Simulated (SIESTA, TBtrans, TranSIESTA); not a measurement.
# 5 layers of Au in Ag(111), on the host's in-plane sites: electron transport, part 2 of 4

How does 5 layers of Au in Ag(111), on the host's in-plane sites carry current as the voltage rises? The current runs along the third cell vector; the first and last atoms are layers of the leads.

SIESTA 5.4.2, TranSIESTA 5.4.2 and TBtrans 5.4.2; LDA, numerical atomic orbitals (SZP), PseudoDojo norm-conserving files converted to PSML; Green functions with half-infinite leads (the session's first sound run).

So far. Step 2 (Bulk run of the lead): SIESTA lists orbital radii in bohr. The longest on the lead's atoms, 6.78 bohr, is 3.59 Å, so two such orbitals overlap up to 7.17 Å; the nearest atoms of layers two apart are 9.73 Å apart. The projectors of the pseudopotentials let the Hamiltonian reach a little farther than the overlap.

## 3. Self-consistent junction, 0 V

This step: LDA, numerical atomic orbitals (SZP), PseudoDojo norm-conserving files converted to PSML; open system by non-equilibrium Green functions (TranSIESTA 5.4.2).

The scattering region is made self-consistent with the leads attached; the density comes from a contour in the complex plane, and the charge is free to flow in or out.

File DEV.fdf:

```
SystemLabel DEV
NumberOfAtoms 18
NumberOfSpecies 2
%block ChemicalSpeciesLabel
  1 47 Ag
  2 79 Au
%endblock ChemicalSpeciesLabel
LatticeConstant 1.0 Ang
%block LatticeVectors
  2.934493 0.000000 0.000000
  1.467247 2.541346 0.000000
  0.000000 0.000000 43.302106
%endblock LatticeVectors
AtomicCoordinatesFormat Ang
%block AtomicCoordinatesAndAtomicSpecies
  0.000000 0.000000 1.198002 1
  1.467247 0.847115 3.594005 1
  2.934493 1.694230 5.990009 1
  0.000000 0.000000 8.386013 1
  1.467247 0.847115 10.782016 1
  2.934493 1.694230 13.178020 1
  0.000000 0.000000 15.591428 2
  1.467247 0.847115 18.022239 2
  2.934493 1.694230 20.453051 2
  0.000000 0.000000 22.883863 2
  1.467247 0.847115 25.314675 2
  2.934493 1.694230 27.728083 1
  0.000000 0.000000 30.124086 1
  1.467247 0.847115 32.520090 1
  2.934493 1.694230 34.916094 1
  0.000000 0.000000 37.312097 1
  1.467247 0.847115 39.708101 1
  2.934493 1.694230 42.104104 1
%endblock AtomicCoordinatesAndAtomicSpecies
XC.Functional LDA
XC.Authors PW92
PAO.BasisSize SZP
PAO.EnergyShift 0.01 Ry
PAO.SplitNorm 0.15
Mesh.Cutoff 300 Ry
ElectronicTemperature 300 K
Spin non-polarized
MaxSCFIterations 200
SCF.MustConverge true
SCF.DM.Tolerance 0.002
SCF.H.Tolerance 0.03 eV
TS.SCF.DM.Tolerance 0.0001
TS.SCF.H.Tolerance 2.205e-04 Ry
SCF.Mixer.Method Pulay
SCF.Mixer.Weight 0.05
SCF.Mixer.History 10
WriteMullikenPop 1
%block kgrid.MonkhorstPack
  10 0 0 0.0
  0 10 0 0.0
  0 0 2 0.0
%endblock kgrid.MonkhorstPack
%block TS.Elecs
  Left
  Right
%endblock TS.Elecs
%block TS.Elec.Left
  HS ELEC.TSHS
  DM-init bulk
  chemical-potential Left
  semi-inf-direction -A3
  electrode-position 1
  bulk true
  Eta 0.0001 eV
  Out-of-core true
  tbt.Out-of-core false
%endblock TS.Elec.Left
%block TS.Elec.Right
  HS ELEC.TSHS
  DM-init bulk
  chemical-potential Right
  semi-inf-direction +A3
  electrode-position end -1
  bulk true
  Eta 0.0001 eV
  Out-of-core true
  tbt.Out-of-core false
%endblock TS.Elec.Right
%block TS.ChemPots
  Left
  Right
%endblock TS.ChemPots
%block TS.ChemPot.Left
  mu V/2
  contour.eq
    begin
      C-Left
      T-Left
    end
%endblock TS.ChemPot.Left
%block TS.Contour.C-Left
  part circle
  from -130.0 eV + V/2 to -10 kT + V/2
  points 40
  method g-legendre
%endblock TS.Contour.C-Left
%block TS.Contour.T-Left
  part tail
  from prev to inf
  points 10
  method g-fermi
%endblock TS.Contour.T-Left
%block TS.ChemPot.Right
  mu -V/2
  contour.eq
    begin
      C-Right
      T-Right
    end
%endblock TS.ChemPot.Right
%block TS.Contour.C-Right
  part circle
  from -130.0 eV - V/2 to -10 kT - V/2
  points 40
  method g-legendre
%endblock TS.Contour.C-Right
%block TS.Contour.T-Right
  part tail
  from prev to inf
  points 10
  method g-fermi
%endblock TS.Contour.T-Right
TS.Elecs.Neglect.Principal true
TS.Contours.Eq.Pole 2.5 eV
%block TS.Contours.nEq
  neq
%endblock TS.Contours.nEq
%block TS.Contour.nEq.neq
  part line
  from -|V|/2 - 5 kT to |V|/2 + 5 kT
  delta 0.02 eV
  method mid-rule
%endblock TS.Contour.nEq.neq
Diag.ParallelOverK true
SaveElectrostaticPotential true
DM.UseSaveDM true
SolutionMethod transiesta
TS.Voltage 0 eV
TS.SCF.dQ.Converge false
TS.Contours.nEq.Eta 0.005 eV
```

On the command line:

```console
OMP_NUM_THREADS=1 mpirun -n 4 siesta DEV.fdf > main.scf0.out
```

Output:

```text
[set-up: chosen lines alone; mixer, timer, moment and ruler lines and repeats of a warning are left out throughout]
                           *  WELCOME TO SIESTA  *
reinit: Reading from file DEV.fdf
reinit: System Label: DEV
Semicore shell(s) with  8 electrons included in the valence for Ag
Semicore shell(s) with  8 electrons included in the valence for Au
# WARNING: This information might be incomplete!
siesta: System type = bulk
initatomlists: Number of atoms, orbitals, and projectors:     18   234   359
redata: Spin configuration                          = none
redata: Mesh Cutoff                                 =   300.0000 Ry
redata: Max. number of SCF Iter                     =      200
Total number of electrons:   342.000000
siesta: k-grid: Number of k-points = 116
Electrode: Left has very few k-points in the semi-infinite direction, at least 20 is recommended.
ts: Voltage                                         =    0.0000 Volts
ts: Electronic temperature                          =  300.000000 K
ts: Solution method                                 =    BTD
ts:           >> Electrodes <<
ts: >> Left
ts:   Semi-infinite direction for electrode         = negative wrt. E3
ts:   Chemical shift                                =    0.000000 eV
ts:   Electronic temperature                        =  300.000000 K
ts:   Bulk H, S in electrode region                 =    T
ts: >> Right
ts:   Semi-infinite direction for electrode         = positive wrt. E3
ts:   Chemical shift                                =    0.000000 eV
ts:   Electronic temperature                        =  300.000000 K
ts:   Bulk H, S in electrode region                 =    T
ts:            >> Residual contour <<
ts:    Number of poles                              =   16
ts:          >> Equilibrium contour <<
 Left principal cell is perfect!
 Right principal cell is perfect!
Attempting to read DM, EDM from TSDE file... Failed...
Attempting to read DM from file... Failed...
transiesta: Initialization run using siesta
InitMesh: MESH = 30 x 30 x 480 = 432000
InitMesh: Mesh cutoff (required, used) =   300.000   339.599 Ry
[...]
iscf     Eharris(eV)        E_KS(eV)     FreeEng(eV)     dDmax    Ef(eV) dHmax(eV)
   scf:    1   -74441.222160   -74728.059001   -74728.075024  0.678579 -0.392185217.581023
   scf:    2   -39259.324231   -63612.808794   -63612.849190  0.734186 -3.234443**********
   scf:    3   -75921.815164   -74744.946725   -74744.963189  0.709036 -0.631236138.754971
   scf:    4   -74769.748803   -74827.765088   -74827.786407  0.075665 -0.750414 86.286611
   scf:    5   -74862.763871   -74848.719294   -74848.740944  0.051075 -1.269713 44.352260
   scf:    6   -74862.347993   -74865.641433   -74865.657375  0.125179 -3.220925 44.127822
   scf:    7   -74875.555834   -74871.819307   -74871.833413  0.018132 -3.498711 18.172690
   scf:    8   -74873.181969   -74872.676477   -74872.690139  0.004860 -3.567127 12.037915
   scf:    9   -74863.934987   -74870.881053   -74870.891798  0.025529 -3.761781 31.789319
   scf:   10   -74871.662344   -74871.279682   -74871.290421  0.000563 -3.762761 29.363886
   scf:   11   -74874.163474   -74873.007838   -74873.018692  0.004116 -3.777760 14.846460
   scf:   12   -74872.052369   -74873.322512   -74873.333819  0.006807 -3.798706  9.863791
   scf:   13   -74873.142958   -74873.528827   -74873.539732  0.004606 -3.785471  4.920036
   scf:   14   -74873.609256   -74873.594981   -74873.605974  0.003003 -3.771564  1.018104
   scf:   15   -74873.601579   -74873.600221   -74873.611210  0.001048 -3.774146  0.294649
   scf:   16   -74873.600647   -74873.600462   -74873.611445  0.000261 -3.775761  0.151214
   scf:   17   -74873.601517   -74873.601086   -74873.612027  0.000971 -3.775255  0.027093
SCF Convergence by DM+H criterion
max |DM_out - DM_in|         :     0.0009707544
max |H_out - H_in|      (eV) :     0.0270926257
SCF cycle converged after 17 iterations
[...]
*  WELCOME TO TRANSIESTA  *
[...]
transiesta: Initializing bulk DM in electrodes.
[...]
transiesta: Charge distribution, target =    342.00000
Total charge                  [Q]  :    341.99785
Device                        [D]  :    227.58022
Left                          [E1] :    56.57868
Left                 / device [C1] :     0.41935
Right                         [E2] :    56.57868
Right                / device [C2] :     0.41961
Other                         [O]  :      0.42132
Excess charge                [dQ]  : -2.14698E-03
ts-q:         D        E1        C1        E2        C2         dQ
ts-q:   227.555    56.579     0.416    56.579     0.415 -0.353E-01
[...]
iscf     Eharris(eV)        E_KS(eV)     FreeEng(eV)     dDmax    Ef(eV) dHmax(eV)
ts-scf:    1   -83083.506712   -83083.809513   -83083.809513  0.001438 -3.775255  0.649961
ts-q:   227.619    56.579     0.424    56.579     0.419  0.403E-01
ts-scf:    2   -83084.436183   -83084.117157   -83084.117157  0.002690 -3.775255  2.560891
ts-q:   227.586    56.579     0.419    56.579     0.421  0.419E-02
ts-scf:    3   -83083.812127   -83084.018422   -83084.018422  0.001698 -3.775255  0.797822
ts-q:   227.581    56.579     0.419    56.579     0.419 -0.224E-02
ts-scf:    4   -83083.930493   -83083.981567   -83083.981567  0.000794 -3.775255  0.290403
ts-q:   227.577    56.579     0.419    56.579     0.419 -0.612E-02
ts-scf:    5   -83083.961473   -83083.974402   -83083.974402  0.000113 -3.775255  0.110883
ts-q:   227.579    56.579     0.420    56.579     0.419 -0.268E-02
ts-scf:    6   -83084.037216   -83084.003511   -83084.003511  0.000196 -3.775255  0.033792
ts-q:   227.579    56.579     0.420    56.579     0.420 -0.222E-02
ts-scf:    7   -83084.020254   -83084.011572   -83084.011572  0.000070 -3.775255  0.025474
ts-q:   227.579    56.579     0.420    56.579     0.420 -0.178E-02
ts-scf:    8   -83084.033630   -83084.022311   -83084.022311  0.000077 -3.775255  0.016566
ts-q:   227.579    56.579     0.420    56.579     0.420 -0.128E-02
ts-scf:    9   -83084.045518   -83084.033579   -83084.033579  0.000095 -3.775255  0.013575
ts-q:   227.579    56.579     0.420    56.579     0.420 -0.132E-02
ts-scf:   10   -83084.039234   -83084.036431   -83084.036431  0.000028 -3.775255  0.010049
ts-q:   227.579    56.579     0.420    56.579     0.421 -0.133E-02
ts-scf:   11   -83084.044187   -83084.040318   -83084.040318  0.000040 -3.775255  0.006523
ts-q:   227.579    56.579     0.420    56.579     0.421 -0.137E-02
ts-scf:   12   -83084.042040   -83084.041206   -83084.041206  0.000010 -3.775255  0.004437
ts-q:   227.579    56.579     0.421    56.579     0.421 -0.140E-02
ts-scf:   13   -83084.047030   -83084.044138   -83084.044138  0.000036 -3.775255  0.001796
SCF Convergence by DM+H criterion
max |DM_out - DM_in|         :     0.0000357841
max |H_out - H_in|      (eV) :     0.0017963182
     Q(TS) - Q(dev)          :    -0.0014018078
SCF cycle converged after 13 iterations
[...]
siesta: E_KS(eV) =           -74873.5643
[...]
Max    0.265209    constrained
[...]
Max    0.265209    constrained
[...]
transiesta: Charge distribution, target =    342.00000
Total charge                  [Q]  :    341.99860
Device                        [D]  :    227.57886
Left                          [E1] :    56.57868
Left                 / device [C1] :     0.42050
Right                         [E2] :    56.57868
Right                / device [C2] :     0.42056
Other                         [O]  :      0.42132
Excess charge                [dQ]  : -1.40181E-03
[...]
siesta: Final energy (eV):
siesta:  Band Struct. =  -11608.163912
siesta:       Kinetic =   24357.462330
siesta:       Hartree =   16050.799385
siesta:         Edftu =       0.000000
siesta:       Eso     =       0.000000
siesta:    Ext. field =       0.000000
siesta:         Exch. =  -10637.820486
siesta:         Corr. =    -898.524312
siesta:     Bulk bias =       0.000000
siesta:   Exch.-corr. =  -11536.344797
siesta:  Ion-electron =  -58713.187167
siesta:       Ion-ion =  -45032.294055
siesta:       Ekinion =       0.000000
siesta: D3 dispersion =       0.000000
siesta:         Total =  -74873.564305
ts:         E-dN  =       0.000000
ts:     Band Stru =   -7799.585169
ts:       Kinetic =   15771.549124
ts:      Ion-elec =  -58337.753795
ts:         Total =  -83084.044138
siesta:         Fermi =      -3.775255
siesta: Atomic forces (eV/Ang):
siesta:      1    0.000000   -0.000000   -0.001113
siesta:      2   -0.000001    0.000000   -0.000458
siesta:      3    0.000000    0.000001   -0.075050
siesta:      4   -0.000000   -0.000000    0.024319
siesta:      5   -0.000001    0.000000    0.047701
siesta:      6    0.000001    0.000001    0.265209
siesta:      7   -0.000000   -0.000000    0.091544
siesta:      8    0.000000   -0.000001    0.070577
siesta:      9   -0.000000   -0.000001   -0.003465
siesta:     10    0.000000   -0.000000   -0.076341
siesta:     11    0.000000   -0.000001   -0.098764
siesta:     12    0.000000    0.000001   -0.262141
siesta:     13   -0.000000   -0.000000   -0.048344
siesta:     14   -0.000001    0.000000    0.002362
siesta:     15    0.000001    0.000001   -0.025073
siesta:     16    0.000000   -0.000000    0.070851
siesta:     17   -0.000001    0.000000    0.002022
siesta:     18    0.000001    0.000001    0.001113
siesta: ----------------------------------------
siesta:    Tot   -0.000000    0.000002   -0.015052
[...]
WARNING: BASIS_ENTHALPY and BASIS_HARRIS_ENTHALPY files are deprecated. They will be removed in future releases.
[...]
Mulliken Atomic Populations:
Atom #   charge [q] valence [e]  Species
     1    -0.000004   19.000004  Ag
     2     0.000008   18.999992  Ag
     3     0.000406   18.999594  Ag
     4    -0.002696   19.002696  Ag
     5    -0.002340   19.002340  Ag
     6    -0.074991   19.074991  Ag
     7     0.070419   18.929581  Au
     8     0.009040   18.990960  Au
     9     0.001665   18.998335  Au
    10     0.008999   18.991001  Au
    11     0.070460   18.929540  Au
    12    -0.075052   19.075052  Ag
    13    -0.002257   19.002257  Ag
    14    -0.002243   19.002243  Ag
    15    -0.000394   19.000394  Ag
    16     0.000367   18.999633  Ag
    17     0.000018   18.999982  Ag
    18    -0.000004   19.000004  Ag
--------------------
 Total     0.001402
[...]
Job completed
Job completed
```

Elapsed: 76 s, on 4 MPI ranks of Arm Neoverse V1, shared host; peak memory 0.86 GiB.

Numbers from this step:

```
orbitals                         : 234
excess charge of the open region : -0.0014 e
```

The open region is not held to a fixed charge; it ends 0.0014 electron under neutrality, which is small.

## 4. Transmission at zero bias

This step: LDA, numerical atomic orbitals (SZP), PseudoDojo norm-conserving files converted to PSML; open system by non-equilibrium Green functions (TBtrans 5.4.2).

T(E) comes from the Green function of the saved Hamiltonian with both leads attached, energy by energy.

File TBT.fdf:

```
TS.Voltage 0 eV
%block TBT.k
  18 0 0 0.0
  0 18 0 0.0
  0 0 1 0.0
%endblock TBT.k
%block TBT.Contour.line
  from -1.02 eV to 1.02 eV
  delta 0.04 eV
  method mid-rule
%endblock TBT.Contour.line
TBT.T.Bulk true
TBT.DOS.Gf true
TBT.T.Eig 0
TBT.Elecs.Eta 0.0001 eV
%include DEV.fdf
```

On the command line:

```console
OMP_NUM_THREADS=1 mpirun -n 4 tbtrans TBT.fdf > main.tbt0.out
```

Output:

```text
[set-up: chosen lines alone; mixer, timer, moment and ruler lines and repeats of a warning are left out throughout]
                           *  WELCOME TO TBtrans  *
reinit: Reading from file TBT.fdf
reinit: System Label: DEV
tbt: Number of transport k-points = 164
tbt: Electronic temperature (reference)             =  300.0000 K
tbt: No applied bias
tbt:           >> Electrodes <<
tbt: >> Left
tbt:   Chemical shift                               =    0.000000 eV
tbt:   Electronic temperature                       =  300.000000 K
tbt:   Electrode self-energy imaginary Eta          =  0.1000E-03 eV
tbt: >> Right
tbt:   Chemical shift                               =    0.000000 eV
tbt:   Electronic temperature                       =  300.000000 K
tbt:   Electrode self-energy imaginary Eta          =  0.1000E-03 eV
ts:              >> TBtrans contour <<
 Left principal cell is perfect!
 Right principal cell is perfect!
Region (12): [A]-device
  [ 4 -- 15 ]
  [ 1 -- 3 ]
  [ 4 -- 5 ]
  [ 16 -- 18 ]
  [ 14 -- 15 ]
Region (7): [TRI] device region
tbt: [memory] sum of electrode and sparse: 3.101 MB
tbt: Estimated file size of DEV.TBT.nc: 7.571 MB
[...]
Currents (ensure entire Fermi function window):
Left -> Right, V [V] / I [A]:  0.00000     V /  0.00000     A
Left -> Right, V [V] / P [W]:  0.00000     V /  0.00000     W
```

Elapsed: 23 s, on 4 MPI ranks; peak memory 0.17 GiB.

Numbers from this step:

- transmission at the Fermi level: 0.7774
- open channels of the lead: 0.8238
- conductance: 0.7766 G₀
- conductance per area: 8.07e14 S/m²

One spin. Table of transmission by energy, zero at the Fermi level:

```
energy (eV)  transmission
     -1.000         0.624
     -0.880         0.625
     -0.760         0.646
     -0.640         0.645
     -0.520         0.637
     -0.400         0.639
     -0.280         0.692
     -0.160         0.763
     -0.040         0.777
      0.000         0.777
      0.040         0.777
      0.160         0.776
      0.280         0.772
      0.400         0.766
      0.520         0.770
      0.640         0.753
      0.760         0.775
      0.880         0.844
      1.000         0.847
```

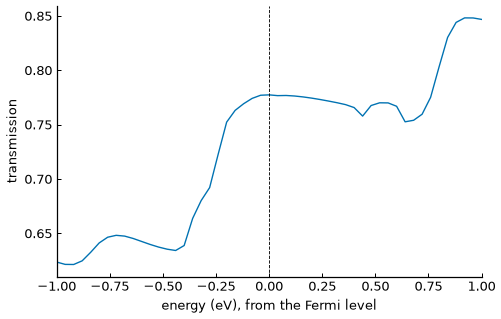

Transmission, plotted against energy.

At the mean Fermi level; k in fractions of b1, b2. Transmission by k, the first 40 of 164 rows:

```csv
k1,k2,weight,t
-0.4444,1.45e-17,0.006173,0.8824
-0.3889,2.33e-17,0.006173,0.9998
-0.3333,3.21e-17,0.006173,0.9491
-0.2778,1.97e-17,0.006173,0.9161
-0.2222,7.24e-18,0.006173,0.9836
-0.1667,1.60e-17,0.006173,0.9733
-0.1111,3.62e-18,0.006173,0.9756
-0.05556,1.81e-18,0.006173,0.1094
0,0,0.003086,1.76e-10
0.5,-4.10e-17,0.003086,0.7966
-0.4444,0.05556,0.006173,0.9809
-0.3889,0.05556,0.006173,0.9635
-0.3333,0.05556,0.006173,0.9923
-0.2778,0.05556,0.006173,0.9233
-0.2222,0.05556,0.006173,0.9343
-0.1667,0.05556,0.006173,0.9998
-0.1111,0.05556,0.006173,0.9497
-0.05556,0.05556,0.006173,0.9999
0,0.05556,0.006173,0.1094
0.05556,0.05556,0.006173,0.1094
0.1111,0.05556,0.006173,0.9999
0.1667,0.05556,0.006173,0.9497
0.2222,0.05556,0.006173,0.9998
0.2778,0.05556,0.006173,0.9344
0.3333,0.05556,0.006173,0.9233
0.3889,0.05556,0.006173,0.9923
0.4444,0.05556,0.006173,0.9634
0.5,0.05556,0.006173,0.9807
-0.4444,0.1111,0.006173,1.54e-14
-0.3889,0.1111,0.006173,0.9647
-0.3333,0.1111,0.006173,0.965
-0.2778,0.1111,0.006173,0.9877
-0.2222,0.1111,0.006173,0.9108
-0.1667,0.1111,0.006173,0.9486
-0.1111,0.1111,0.006173,0.999
-0.05556,0.1111,0.006173,0.9497
0,0.1111,0.006173,0.9756
0.05556,0.1111,0.006173,0.9999
0.1111,0.1111,0.006173,0.9756
0.1667,0.1111,0.006173,0.9497
```

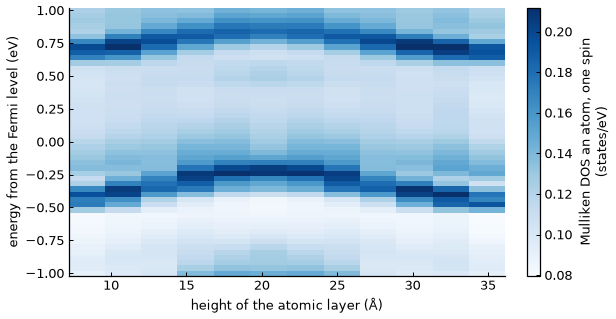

Mulliken DOS an atom, one spin over height of the atomic layer and energy from the Fermi level.

One spin. The open channels of the lead by energy, zero at the Fermi level:

| energy (eV) | open channels of the lead |
| --- | --- |
| -1.000 | 0.651 |
| -0.800 | 0.670 |
| -0.600 | 0.670 |
| -0.400 | 0.781 |
| -0.200 | 0.824 |
| 0.000 | 0.824 |
| 0.200 | 0.805 |
| 0.400 | 0.805 |
| 0.600 | 0.824 |
| 0.800 | 0.879 |
| 1.000 | 0.879 |

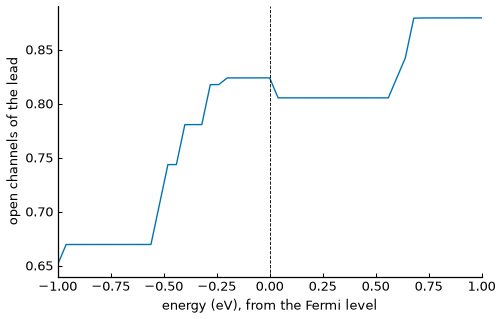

Open channels of the lead against energy.

One spin; device region. Table of density of states, device by energy, zero at the Fermi level; read off at these points:

```
energy (eV)  density of states, device (states/eV)
     -1.000                                   1.39
     -0.840                                   1.27
     -0.680                                   1.09
     -0.520                                   1.24
     -0.400                                   1.92
     -0.360                                   2.05
     -0.240                                   2.02
     -0.080                                   1.66
      0.000                                   1.54
      0.080                                   1.43
      0.240                                   1.33
      0.400                                   1.29
      0.520                                   1.34
      0.680                                   1.85
      0.760                                   2.12
      0.840                                   1.91
      1.000                                   1.61
```

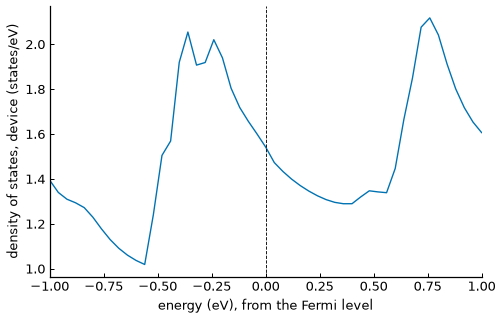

Density of states, device against energy.

The conductance is 0.777 G0. By hand: With G0 = 2e²/h = 77.48 µS, G = 0.777 × 77.48 µS = 60.2 µS, a resistance of 16.6 kΩ a cell. Per area that is a resistance of 0.00124 Ω µm², or 0.0625 fΩ m² once the contact resistance of the lead's 0.8179 channels (thermal mean) is taken off.

[end of part 2 of 4]

[Logs are printed without paths, hosts, clocks, repeated set-up lines and the standing remarks that a program may print on its own settings, such as how far it seeks lower states.]

[Hosts, paths, dates, database ids (printed as entryN), source tags and the programs' standing remarks are cut or masked in the printed files.]

[The hand estimate by Mott's formula is printed only where it lies within 25 % of the full integral.]
